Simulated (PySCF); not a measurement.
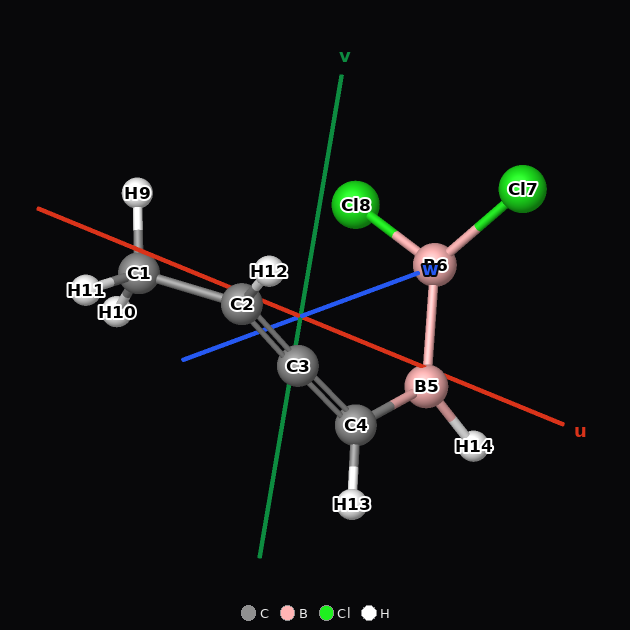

The lines u, v and w are the principal axes of the static dipole polarisability. Computed geometry: GFN2-xTB optimisation. No frequency run is at hand to confirm it as a minimum. Method: PBE0/def2-SVPD (PySCF 2.14.0).

Along which axis is the molecule most polarisable, and along which least?

Most along u, least along w.

Give the three principal values.

u 128.7, v 96.9, w 91.5 bohr³; mean 105.7, anisotropy 34.8 bohr³.

The geometry is semi-empirical. Around B such bond lengths and angles can be off by a tenth of an ångström or more and by several degrees, and values that hang on the shape move with them.

Timing: the TDDFT PBE0/def2-SVPD run behind this (14 atoms in its input) took 32 s of wall time on one thread of AMD EPYC 7R43, with a peak memory of 0.89 GiB. The host was shared with other jobs, which can slow a run.
